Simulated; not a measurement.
# Cs3Al: one candidate structure

Aim: relax Cs3Al from this start, Cu3Au (L1_2) type (Pm-3m, No. 221), and see where it ends.

Method: DFT r2SCAN, scalar-relativistic, plane waves, PAW.

**1. The system as given**

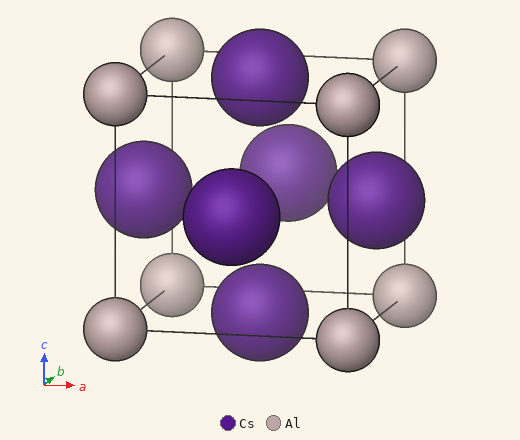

Start, viewed slightly off an axis; caesium purple, aluminium light grey. Atoms on the faces are drawn again on the opposite ones.

Structure file:

```cif
data_structure
_symmetry_space_group_name_H-M 'Pm-3m'
_symmetry_Int_Tables_number 221
_cell_length_a 5.2893
_cell_length_b 5.2893
_cell_length_c 5.2893
_cell_angle_alpha 90.000
_cell_angle_beta 90.000
_cell_angle_gamma 90.000
_cell_volume 147.98
loop_
_atom_site_label
_atom_site_type_symbol
_atom_site_symmetry_multiplicity
_atom_site_Wyckoff_symbol
_atom_site_fract_x
_atom_site_fract_y
_atom_site_fract_z
_atom_site_occupancy
Cs1 Cs 3 c 0.00000 0.50000 0.50000 1
Al1 Al 1 a 0.00000 0.00000 0.00000 1
```

**2. Quick check of gap, pressure and forces**

Input file input.yaml:

```yaml
crystal:
  lattice:
    - [5.2893095062, 0.0, 0.0]
    - [0.0, 5.2893095062, 0.0]
    - [0.0, 0.0, 5.2893095062]
  atoms:
    - { symbol: Cs, position: [0.0, 0.5, 0.5] }
    - { symbol: Cs, position: [0.5, 0.0, 0.5] }
    - { symbol: Cs, position: [0.5, 0.5, 0.0] }
    - { symbol: Al, position: [0.0, 0.0, 0.0] }
basis:
  ecutwfc: 500
kpoints:
  mp_grid: { grid: [4, 4, 4] }
hamiltonian:
  xc: r2scan
scf:
  occupations: { method: gaussian, width: 0.1 }
  lower_state_search: "off"
output:
  forces: true
  stress: true
  eigenvalues: true
```

Launch:

```bash
$ dft run input.yaml --threads 1 --pin off --max-ram 2560MiB --backend cpu --events-out ev --progress --plain --runs-dir out
```

Log, shortened:

```text
[...]
SCF converged after 9 iterations
Free energy (F): -17595.436333 eV
[...]
E sigma→0 (E₀):  -17595.419046 eV
Entropy (-TS):   -0.034573 eV (-8.643 meV/atom)
Fermi energy:    8.423354 eV
[...]
--- Forces (eV/Å), atoms counted from 1 ---
  atom   1  Cs     0.00000000     0.00000000    -0.00000000
  atom   2  Cs    -0.00000000    -0.00000000     0.00000000
  atom   3  Cs    -0.00000000     0.00000000    -0.00000000
  atom   4  Al    -0.00000000    -0.00000000     0.00000000
[...]
--- Stress (GPa, compression-positive) ---
        5.728580       0.000000       0.000000
        0.000000       5.728580       0.000000
        0.000000       0.000000       5.728580
  P = ⅓ Tr σ = 5.7286 GPa (57.286 kbar)
--- Band table (eV; the first three rows and the last of 10) ---
  k-point 0: bands = ["-16.3069", "-15.7013", "-15.7013", "-3.5916", "-3.5916", "-3.5916", "-2.1268", "-2.1268", "-2.1268", "-1.6132", "-1.6132", "-1.6132", "3.2752", "7.1528", "8.9677", "8.9677", "9.2767", "9.2767", "9.2767"]
[...]
```

It took 3.8 s on 1 thread of Intel Xeon 6975P-C (Granite Rapids), shared host; peak memory 0.67 GiB.

Read-out: pressure 5.7 GPa, largest force 0.00 eV/Å, gap on this mesh none (metal). Stress or forces are large, so a loose relaxation on a coarse mesh comes first.

**3. Coarse relaxation**

input.yaml: that of step 2 with these lines changed.

```diff
@@ -23 +23,6 @@
   eigenvalues: true
+relax:
+  adjacent_minimum: "off"
+  f_tol: 0.04
+  max_steps: 70
+  cell: { stress_tol: 0.4 }
```

Launch:

```bash
$ dft run input.yaml --threads 1 --pin off --max-ram 2560MiB --backend cpu --events-out ev --progress --plain --runs-dir out
```

Log:

```text
Warning: RAYON_NUM_THREADS=1 ignored (pool sized by the plan → 1); use --threads N
Engine: dft, x86_64-unknown-linux-gnu
Pseudopotentials: kind: paw
Pseudopotential: Cs, paw, valence charge 9, recommended cutoff 500 eV (meta_gga), Cs.paw
Pseudopotential: Al, paw, valence charge 3, recommended cutoff 500 eV (meta_gga), Al.paw
Functional definition: r2SCAN
  parameter k0 = 0.174
  parameter k1 = 0.065
  parameter a1 = 4.9479
  exchange = r2scan_x(k0 = k0, k1 = k1, a1 = a1)
  correlation = r2scan_c
Crystal: 4 atoms, lattice volume = 147.978 Å³
Basis set: ecut = 500 eV, 3791 PW (Γ), exchange–correlation on 160×160×160 points (64 copies of the dense FFT grid, shifted against one another)
Bands: 19, of which v1, the nominal top of the filled ones, is band 15 counted from 1 (14 counted from 0)
Symmetry: 48 space group operations
Space group: Pm-3m (ITA 221), of the structure as read, at distance tolerance 5.3e-5 Å
k-points: 10 of 64
Non-local potential: Cs, projectors of the file, l = 0: 3, l = 1: 2, l = 2: 2, l = 3: 2
Non-local potential: Al, projectors of the file, l = 0: 2, l = 1: 2, l = 2: 1
PAW form: soft (Blöchl's): semilocal exchange-correlation on the pseudo side does not see the compensation charge
PAW frozen core: Cs, regenerated for the run's functional (the file was generated under x = pbe(κ = 0.804, μ = 0.2195149727645171), c = pbe(β = 0.06672455060314922))
PAW frozen core: Al, regenerated for the run's functional (the file was generated under x = pbe(κ = 0.804, μ = 0.2195149727645171), c = pbe(β = 0.06672455060314922))
PAW one-centre angular grid: Cs, 302 points (default); XC on 160 Gauss nodes
PAW one-centre angular grid: Al, 302 points (default); XC on 160 Gauss nodes
Initial density: superposition of atomic densities (neutral atoms: chi_scale 0, normalization atom), corrected by the library's trained network
Initial wavefunctions: pseudopotential atomic-orbital guess
Functional: x = r2scan, c = r2scan; τ floored in thin density (d = 2e-4 eV/Å³)
SCF iter   1: F=-17595.277934 eV  HF=-17595.398354 eV  |F-HF|=1.20e-1  |Δ(HF+E_count)|=         —  Δρ=6.99e-3  dr2=3.19e-1  dr2_τ=4.61e-3  ethr=1.77e-3  ⟨swp⟩=9.0  Hψ=1210  notcnv=0
preconditioner: auto → Resta (q_TF=auto, 2.091 Å⁻¹)  ε∞=3.3  [insulator: Δε(μ)=0.152 eV  Ē_g=9.783 eV  σ=0.100 eV  W_gap=0.71  n_scr=26 (ndim 8)  ℏωp=15.0 eV  f_vac=0.000  D(μ)=4.44/eV (n_scr^D=26)  ε∞_Penn≈3.3]
SCF iter   2: F=-17595.433738 eV  HF=-17595.426297 eV  |F-HF|=7.44e-3  |Δ(HF+E_count)|=   2.79e-2  Δρ=2.27e-3  dr2=6.94e-3  dr2_τ=1.08e-3  ethr=1.06e-3  ⟨swp⟩=3.1  Hψ=438  notcnv=0
preconditioner: auto → Kerker (q_TF=auto, 2.091 Å⁻¹)  [metal: Δε(μ)=0.052 eV  Ē_g=9.818 eV  σ=0.100 eV  W_gap=0.27  n_scr=26 (ndim 8)  ℏωp=15.0 eV  f_vac=0.000  D(μ)=6.91/eV (n_scr^D=56)]
SCF iter   3: F=-17595.434733 eV  HF=-17595.435081 eV  |F-HF|=3.48e-4  |Δ(HF+E_count)|=   8.78e-3  Δρ=1.53e-3  dr2=4.61e-3  dr2_τ=1.73e-4  ethr=2.31e-5  ⟨swp⟩=2.0  Hψ=381  notcnv=0
SCF iter   4: F=-17595.434160 eV  HF=-17595.436703 eV  |F-HF|=2.54e-3  |Δ(HF+E_count)|=   1.62e-3  Δρ=7.38e-4  dr2=4.21e-3  dr2_τ=4.93e-6  ethr=1.54e-5  ⟨swp⟩=3.0  Hψ=372  notcnv=0
SCF iter   5: F=-17595.436113 eV  HF=-17595.436313 eV  |F-HF|=2.01e-4  |Δ(HF+E_count)|=   3.89e-4  Δρ=2.64e-4  dr2=4.71e-4  dr2_τ=6.40e-7  ethr=1.40e-5  ⟨swp⟩=1.0  Hψ=230  notcnv=0
SCF iter   6: F=-17595.436325 eV  HF=-17595.436329 eV  |F-HF|=4.68e-6  |Δ(HF+E_count)|=   1.61e-5  Δρ=6.27e-5  dr2=2.28e-5  dr2_τ=3.78e-8  ethr=1.57e-6  ⟨swp⟩=1.5  Hψ=237  notcnv=0
SCF iter   7: F=-17595.436329 eV  HF=-17595.436334 eV  |F-HF|=4.19e-6  |Δ(HF+E_count)|=   4.32e-6  Δρ=3.10e-5  dr2=7.49e-6  dr2_τ=9.90e-9  ethr=7.59e-8  ⟨swp⟩=2.3  Hψ=307  notcnv=0
SCF iter   8: F=-17595.436333 eV  HF=-17595.436333 eV  |F-HF|=4.41e-7  |Δ(HF+E_count)|=   6.27e-7  Δρ=1.06e-5  dr2=8.56e-7  dr2_τ=5.40e-10  ethr=2.50e-8  ⟨swp⟩=1.0  Hψ=190  notcnv=0
SCF iter   9: F=-17595.436333 eV  HF=-17595.436333 eV  |F-HF|=2.57e-8  |Δ(HF+E_count)|=   7.92e-8  Δρ=2.58e-6  dr2=4.67e-8  dr2_τ=1.37e-10  ethr=3.33e-10  ⟨swp⟩=3.8  Hψ=812  notcnv=0
SCF 1 converged in 9 iterations: F = -17595.436333 eV  dr2 = 4.67e-8
relax step   1: F+E_penalty+E_count = -17595.43633295 eV  Δ(F+E_penalty+E_count) = +0.000e0 eV  max|allowed force component| = 1.205e-29 eV/Å  Δτ_max = 0.0000 Å  P = +5.729 GPa  Ω = 147.978 Å³  (9 SCF iters, dr2 threshold 1.00e-7 eV, accepted)
Crystal: 4 atoms, lattice volume = 170.090 Å³
Basis set: ecut = 500 eV, 4385 PW (Γ), exchange–correlation on 160×160×160 points (64 copies of the dense FFT grid, shifted against one another)
Initial density: handed on by an earlier stage of this run
Initial wavefunctions: those handed on with the density
iter 1 solved again at ethr=4.38e-4 eV; its pass at ethr=3.10e-3 eV (dr2=1.31e-1 eV) is discarded
SCF iter   1: F=-17595.937947 eV  HF=-17595.607102 eV  |F-HF|=3.31e-1  |Δ(HF+E_count)|=         —  Δρ=4.75e-3  dr2=1.33e-1  dr2_τ=3.59e-2  ethr=4.38e-4  ⟨swp⟩=1.2  Hψ=1384  notcnv=0
preconditioner: auto → Kerker (q_TF=auto, 2.043 Å⁻¹)  [metal: Δε(μ)=0.026 eV  Ē_g=9.722 eV  σ=0.100 eV  W_gap=0.14  n_scr=26 (ndim 8)  ℏωp=13.9 eV  f_vac=0.000  D(μ)=6.64/eV (n_scr^D=56)]
SCF iter   2: F=-17596.008287 eV  HF=-17596.039514 eV  |F-HF|=3.12e-2  |Δ(HF+E_count)|=   4.32e-1  Δρ=2.21e-3  dr2=4.22e-2  dr2_τ=1.90e-4  ethr=4.38e-4  ⟨swp⟩=2.0  Hψ=420  notcnv=0
SCF iter   3: F=-17596.031093 eV  HF=-17596.032177 eV  |F-HF|=1.08e-3  |Δ(HF+E_count)|=   7.34e-3  Δρ=9.87e-4  dr2=4.69e-3  dr2_τ=5.72e-5  ethr=1.41e-4  ⟨swp⟩=2.0  Hψ=258  notcnv=0
SCF iter   4: F=-17596.032202 eV  HF=-17596.032141 eV  |F-HF|=6.13e-5  |Δ(HF+E_count)|=   3.59e-5  Δρ=5.54e-4  dr2=1.24e-3  dr2_τ=4.77e-6  ethr=1.56e-5  ⟨swp⟩=1.0  Hψ=246  notcnv=0
SCF iter   5: F=-17596.032289 eV  HF=-17596.032490 eV  |F-HF|=2.00e-4  |Δ(HF+E_count)|=   3.49e-4  Δρ=2.24e-4  dr2=3.99e-4  dr2_τ=1.26e-6  ethr=4.13e-6  ⟨swp⟩=2.0  Hψ=349  notcnv=0
SCF iter   6: F=-17596.032465 eV  HF=-17596.032462 eV  |F-HF|=2.58e-6  |Δ(HF+E_count)|=   2.75e-5  Δρ=5.77e-5  dr2=7.68e-6  dr2_τ=1.95e-7  ethr=1.33e-6  ⟨swp⟩=1.4  Hψ=196  notcnv=0
SCF iter   7: F=-17596.032466 eV  HF=-17596.032467 eV  |F-HF|=1.32e-6  |Δ(HF+E_count)|=   5.07e-6  Δρ=2.90e-5  dr2=3.97e-6  dr2_τ=4.38e-8  ethr=2.56e-8  ⟨swp⟩=2.9  Hψ=331  notcnv=0
SCF iter   8: F=-17596.032467 eV  HF=-17596.032467 eV  |F-HF|=3.91e-7  |Δ(HF+E_count)|=   5.04e-8  Δρ=1.00e-5  dr2=7.76e-7  dr2_τ=3.38e-9  ethr=1.32e-8  ⟨swp⟩=2.2  Hψ=324  notcnv=0
SCF iter   9: F=-17596.032467 eV  HF=-17596.032467 eV  |F-HF|=2.52e-8  |Δ(HF+E_count)|=   3.87e-8  Δρ=2.45e-6  dr2=4.88e-8  dr2_τ=1.09e-10  ethr=1.33e-9  ⟨swp⟩=5.4  Hψ=870  notcnv=0
SCF 2 converged in 9 iterations: F = -17596.032467 eV  dr2 = 4.88e-8
relax step   2: F+E_penalty+E_count = -17596.03246729 eV  Δ(F+E_penalty+E_count) = -5.961e-1 eV  max|allowed force component| = 1.012e-29 eV/Å  Δτ_max = 0.0000 Å  P = +3.190 GPa  Ω = 170.090 Å³  energy of the carried Pulay correction = -3.280e-4 eV  (9 SCF iters, dr2 threshold 4.00e-7 eV, accepted)
Crystal: 4 atoms, lattice volume = 194.959 Å³
Basis set: ecut = 500 eV, 4945 PW (Γ), exchange–correlation on 160×160×160 points (64 copies of the dense FFT grid, shifted against one another)
iter 1 solved again at ethr=3.50e-4 eV; its pass at ethr=3.10e-3 eV (dr2=1.05e-1 eV) is discarded
SCF iter   1: F=-17596.305157 eV  HF=-17595.954635 eV  |F-HF|=3.51e-1  |Δ(HF+E_count)|=         —  Δρ=3.93e-3  dr2=1.08e-1  dr2_τ=3.24e-2  ethr=3.50e-4  ⟨swp⟩=1.0  Hψ=1381  notcnv=0
preconditioner: auto → Kerker (q_TF=auto, 1.997 Å⁻¹)  [metal: Δε(μ)=0.046 eV  Ē_g=9.651 eV  σ=0.100 eV  W_gap=0.24  n_scr=26 (ndim 8)  ℏωp=13.0 eV  f_vac=0.000  D(μ)=7.38/eV (n_scr^D=56)]
SCF iter   2: F=-17596.383193 eV  HF=-17596.394834 eV  |F-HF|=1.16e-2  |Δ(HF+E_count)|=   4.40e-1  Δρ=1.47e-3  dr2=1.80e-2  dr2_τ=1.66e-4  ethr=3.50e-4  ⟨swp⟩=2.0  Hψ=420  notcnv=0
preconditioner: auto → Resta (q_TF=auto, 1.997 Å⁻¹)  ε∞=2.8  [insulator: Δε(μ)=0.148 eV  Ē_g=9.608 eV  σ=0.100 eV  W_gap=0.57  n_scr=26 (ndim 8)  ℏωp=13.0 eV  f_vac=0.000  D(μ)=7.51/eV (n_scr^D=56)  ε∞_Penn≈2.8]
SCF iter   3: F=-17596.392553 eV  HF=-17596.392707 eV  |F-HF|=1.54e-4  |Δ(HF+E_count)|=   2.13e-3  Δρ=7.01e-4  dr2=2.67e-3  dr2_τ=1.41e-5  ethr=5.99e-5  ⟨swp⟩=2.0  Hψ=260  notcnv=0
SCF iter   4: F=-17596.392951 eV  HF=-17596.392904 eV  |F-HF|=4.73e-5  |Δ(HF+E_count)|=   1.97e-4  Δρ=2.51e-4  dr2=3.08e-4  dr2_τ=5.64e-6  ethr=8.90e-6  ⟨swp⟩=2.8  Hψ=395  notcnv=0
SCF iter   5: F=-17596.393063 eV  HF=-17596.393102 eV  |F-HF|=3.87e-5  |Δ(HF+E_count)|=   1.98e-4  Δρ=1.05e-4  dr2=9.46e-5  dr2_τ=4.90e-7  ethr=1.03e-6  ⟨swp⟩=2.0  Hψ=309  notcnv=0
SCF iter   6: F=-17596.393097 eV  HF=-17596.393101 eV  |F-HF|=3.82e-6  |Δ(HF+E_count)|=   1.55e-6  Δρ=3.80e-5  dr2=8.71e-6  dr2_τ=1.15e-7  ethr=3.15e-7  ⟨swp⟩=1.3  Hψ=193  notcnv=0
SCF iter   7: F=-17596.393101 eV  HF=-17596.393101 eV  |F-HF|=5.53e-8  |Δ(HF+E_count)|=   1.99e-7  Δρ=1.46e-5  dr2=6.17e-7  dr2_τ=1.98e-8  ethr=2.90e-8  ⟨swp⟩=2.8  Hψ=323  notcnv=0
SCF iter   8: F=-17596.393101 eV  HF=-17596.393101 eV  |F-HF|=2.62e-9  |Δ(HF+E_count)|=   9.94e-8  Δρ=3.59e-6  dr2=3.57e-8  dr2_τ=1.47e-9  ethr=1.33e-9  ⟨swp⟩=6.5  Hψ=918  notcnv=0
SCF 3 converged in 8 iterations: F = -17596.393101 eV  dr2 = 3.57e-8
relax step   3: F+E_penalty+E_count = -17596.39310088 eV  Δ(F+E_penalty+E_count) = -3.606e-1 eV  max|allowed force component| = 5.633e-30 eV/Å  Δτ_max = 0.0000 Å  P = +1.623 GPa  Ω = 194.959 Å³  energy of the carried Pulay correction = -6.468e-4 eV  (8 SCF iters, dr2 threshold 4.00e-7 eV, accepted)
[... 14 lines left out ...]
relax step   4: F+E_penalty+E_count = -17596.57397246 eV  Δ(F+E_penalty+E_count) = -1.809e-1 eV  max|allowed force component| = 2.120e-30 eV/Å  Δτ_max = 0.0000 Å  P = +0.602 GPa  Ω = 222.142 Å³  energy of the carried Pulay correction = -9.473e-4 eV  (8 SCF iters, dr2 threshold 4.00e-7 eV, accepted)
[... 12 lines left out ...]
relax step   5: F+E_penalty+E_count = -17596.61771052 eV  Δ(F+E_penalty+E_count) = -4.374e-2 eV  max|allowed force component| = 6.377e-30 eV/Å  Δτ_max = 0.0000 Å  P = +0.133 GPa  Ω = 242.022 Å³  energy of the carried Pulay correction = -1.141e-3 eV  (7 SCF iters, dr2 threshold 4.00e-7 eV, accepted)
Basis set: ecut = 500 eV, 6187 PW (Γ), exchange–correlation on 192×192×192 points (64 copies of the dense FFT grid, shifted against one another)
Initial wavefunctions: pseudopotential atomic-orbital guess (no wavefunctions were taken with the density)
iter 1 solved again at ethr=2.86e-6 eV; its pass at ethr=3.10e-3 eV (dr2=8.58e-4 eV) is discarded
SCF iter   1: F=-17596.623264 eV  HF=-17596.623188 eV  |F-HF|=7.54e-5  |Δ(HF+E_count)|=         —  Δρ=1.01e-4  dr2=6.62e-6  dr2_τ=7.56e-6  ethr=2.86e-6  ⟨swp⟩=3.0  Hψ=1607  notcnv=0
eigensolver tolerance schedule: the retry pair's looser diagonalisation over-reported the residual by 128.55 of it (diagonalisation noise at 0.13 of the residual, at the tolerance the schedule requests for it); recorded, not acted on — ethr = c·dr2/N_el stays at c = 1.0e-1
preconditioner: auto → Kerker (q_TF=auto, 1.926 Å⁻¹)  [metal: Δε(μ)=0.066 eV  Ē_g=9.713 eV  σ=0.100 eV  W_gap=0.35  n_scr=26 (ndim 8)  ℏωp=11.7 eV  f_vac=0.000  D(μ)=7.02/eV (n_scr^D=56)]
SCF iter   2: F=-17596.623267 eV  HF=-17596.623247 eV  |F-HF|=1.96e-5  |Δ(HF+E_count)|=   5.92e-5  Δρ=5.46e-5  dr2=2.00e-6  dr2_τ=1.13e-6  ethr=2.21e-8  ⟨swp⟩=2.0  Hψ=359  notcnv=0
SCF iter   3: F=-17596.623245 eV  HF=-17596.623245 eV  |F-HF|=1.01e-7  |Δ(HF+E_count)|=   2.09e-6  Δρ=3.05e-6  dr2=3.12e-8  dr2_τ=2.16e-9  ethr=6.67e-9  ⟨swp⟩=2.0  Hψ=350  notcnv=0
SCF iter   4: F=-17596.623245 eV  HF=-17596.623245 eV  |F-HF|=6.26e-9  |Δ(HF+E_count)|=   1.15e-7  Δρ=1.36e-6  dr2=7.64e-9  dr2_τ=3.77e-10  ethr=8.53e-12  ⟨swp⟩=8.2  Hψ=1010  notcnv=0
SCF iter   5: F=-17596.623245 eV  HF=-17596.623245 eV  |F-HF|=5.24e-10  |Δ(HF+E_count)|=   9.27e-9  Δρ=3.43e-7  dr2=1.07e-9  dr2_τ=1.39e-11  ethr=8.53e-12  ⟨swp⟩=5.0  Hψ=705  notcnv=0
SCF 6 converged in 5 iterations: F = -17596.623245 eV  dr2 = 1.07e-9
relax step   6: F+E_penalty+E_count = -17596.62324544 eV  Δ(F+E_penalty+E_count) = -5.535e-3 eV  max|allowed force component| = 4.269e-30 eV/Å  Δτ_max = 0.0000 Å  P = +0.167 GPa  Ω = 242.022 Å³  stress off target by 1.67e-1 GPa  SCF on the basis re-selected at this cell (its energy is not comparable with the rows above)  (5 SCF iters)
basis re-selected at this cell: Δ(F+E_penalty+E_count) = -5.535e-3 eV, ΔP = +0.034 GPa vs the last step (what re-selecting the basis moved, of the pressure what is left beyond the Pulay correction that the steps carried, after the strain that the cell walked since its last selection, with what the two solves' SCF thresholds leave and, on support functions, any second-order correction that the steps lacked; it is no measure of the basis error at this ecutwfc). The dense FFT grid was sized anew with the basis: this SCF ran on 48×48×48 points, the steps before it on 40×40×40, so part of this shift can come from that change (see relax.cell in the input reference). This SCF's stress stands 1.67e-1 GPa from its target on what of the cell is left free (relax.cell.stress_tol is 4.00e-1 GPa) and its largest allowed force component is 4.27e-30 eV/Å (relax.f_tol is 4.00e-2 eV/Å): within both
SCF converged after 5 iterations
Free energy (F): -17596.623245 eV
Harris-Foulkes:  -17596.623245 eV  (|F-HF|=5.24e-10)
Internal energy: -17596.588146 eV  (E = F + TS)
E sigma→0 (E₀):  -17596.605696 eV
Entropy (-TS):   -0.035100 eV (-8.775 meV/atom)
Fermi energy:    4.413615 eV
--- Per-component energies (eV) ---
  E_band       = -221.400634
  E_kinetic    = 443.526986
  E_local      = -924.468281  (includes V_loc(G=0)·N_el)
  E_nonlocal   = 98.556320
  E_hartree    = 319.573773
  E_xc         = -518.834291
  E_vxc        = -436.312023  (∫ρ·V_xc dr)
  E_paw        = -15752.873634  (= ΣΔE_a)
  E_vpaw       = -62.675891  (= ΣTr[D̂ρ^β])
  E_aug_tail   = -0.000001  (compensation charges beyond the density's cutoff)
  E_vtau       = 20.824565  (kinetic-family band-sum trace: ∫τ·v_τ [+ j·A + Jᵃ·Aᵃ] dr)
  E_ewald      = -1262.158546
  E_core_change = 0.089530  (= ΣΔE_core)
  E_smearing   = -0.035100  (= −TS)
  E_closure    = 0.000000  (closes the sum)
  Σ components = -17596.623245   (vs F -17596.623245, Δ=0.00e0)
--- Forces (eV/Å), atoms counted from 1 ---
  atom   1  Cs     0.00000000     0.00000000     0.00000000
  atom   2  Cs     0.00000000     0.00000000    -0.00000000
  atom   3  Cs    -0.00000000     0.00000000     0.00000000
  atom   4  Al     0.00000000     0.00000000     0.00000000
  max |Σ_I F_I| component: 3.94e-30 eV/Å
--- Stress (GPa, compression-positive) ---
        0.166783      -0.000000      -0.000000
       -0.000000       0.166783      -0.000000
       -0.000000      -0.000000       0.166783
  P = ⅓ Tr σ = 0.1668 GPa (1.668 kbar)
--- Band table (eV; the first three rows and the last of 10) ---
  k-point 0: bands = ["-20.0927", "-19.9887", "-19.9887", "-6.8875", "-6.8875", "-6.8875", "-6.3751", "-6.3751", "-6.3751", "-6.2618", "-6.2618", "-6.2618", "-0.1909", "3.4435", "5.1213", "5.1213", "5.1213", "5.3965", "5.3965"]
  k-point 1: bands = ["-20.0795", "-20.0019", "-19.9885", "-6.8454", "-6.8454", "-6.8213", "-6.3987", "-6.3987", "-6.3849", "-6.3681", "-6.2872", "-6.2872", "-0.0365", "3.5986", "4.2584", "4.8083", "4.8083", "5.7899", "5.9952"]
  k-point 2: bands = ["-20.0581", "-20.0234", "-19.9884", "-6.7925", "-6.7925", "-6.6937", "-6.5349", "-6.4423", "-6.4423", "-6.3947", "-6.3034", "-6.3034", "0.1387", "3.2947", "4.5203", "4.6224", "4.6224", "6.2349", "6.4005"]
  k-point 9: bands = ["-20.0226", "-20.0226", "-20.0226", "-7.2208", "-6.7220", "-6.7220", "-6.7220", "-6.3928", "-6.3928", "-6.1735", "-6.1735", "-6.1735", "0.0791", "4.6189", "4.6189", "4.6189", "5.0758", "5.0758", "5.0758"]
--- Relaxed structure (5 steps of the walk, 5 accepted, 1 SCFs on fresh bases) ---
  F+E_penalty+E_count = -17596.62324544 eV   max|allowed force component| = 4.269e-30 eV/Å   (the final SCF, on the basis selected at the relaxed cell)
  cell:  # Å, volume = 242.0225 Å³
    - [6.231872670621309, 1.7975346147614202e-33, -3.0814879110195774e-33]
    - [3.851859888774471e-33, 6.231872670621309, -1.2839532962581573e-33]
    - [-2.0543252740130518e-33, -1.2839532962581573e-33, 6.231872670621309]
  atoms:
    - { symbol: Cs, position: [-1.06200925935283e-35, 0.5, 0.5] }
    - { symbol: Cs, position: [0.5, 3.1291344248736576e-36, 0.5] }
    - { symbol: Cs, position: [0.5, 0.5, 2.275734127164086e-36] }
    - { symbol: Al, position: [-5.006615079763262e-35, -1.4223338294966672e-36, -2.275734127142716e-36] }
```

It took 23 s on 1 thread of Intel Xeon 6975P-C (Granite Rapids), shared host; peak memory 0.95 GiB.

The steps of the relaxation:

```
step  E - E(step 1) (eV/cell)  largest force component (eV/Å)  pressure (GPa)  volume (Å³)
   1                   0.0000                          0.0000            5.73       147.98
   2                  -0.5961                          0.0000            3.19       170.09
   3                  -0.9568                          0.0000            1.62       194.96
   4                  -1.1376                          0.0000            0.60       222.14
   5                  -1.1814                          0.0000            0.13       242.02
   6                  -1.1869                          0.0000            0.17       242.02
```

Step 1 is the start. Step 6 repeats the geometry before it on a plane-wave basis chosen anew for that cell, so its energy need not be comparable with the rows above.

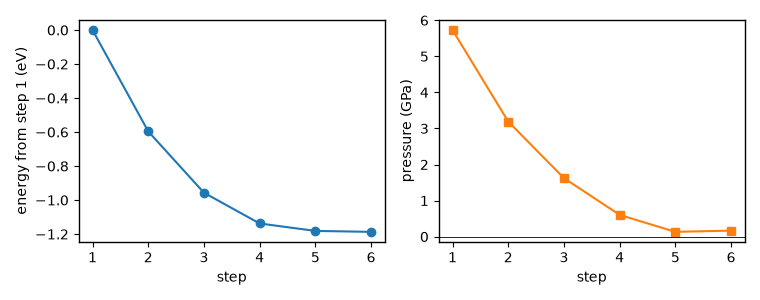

Energy and pressure along the relaxation.

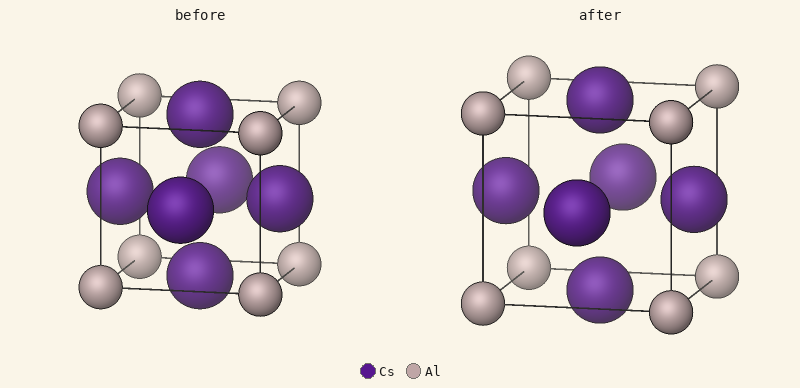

The structure before (left) and after (right) the relaxation, drawn at the same scale.

|  | before | after | change |
| --- | --- | --- | --- |
| a (Å) | 5.289 | 6.232 | +17.8 % |
| b (Å) | 5.289 | 6.232 | +17.8 % |
| c (Å) | 5.289 | 6.232 | +17.8 % |
| volume (Å³/atom) | 36.99 | 60.51 | +63.6 % |
| shortest distance (Å) | 3.740 | 4.407 | +17.8 % |
| space group (0.01 Å) | Pm-3m | Pm-3m | same |

Forces and stress were held to the start's 48 operations: a distortion of lower symmetry was not tested.

(Continued in part 2 of 2.)
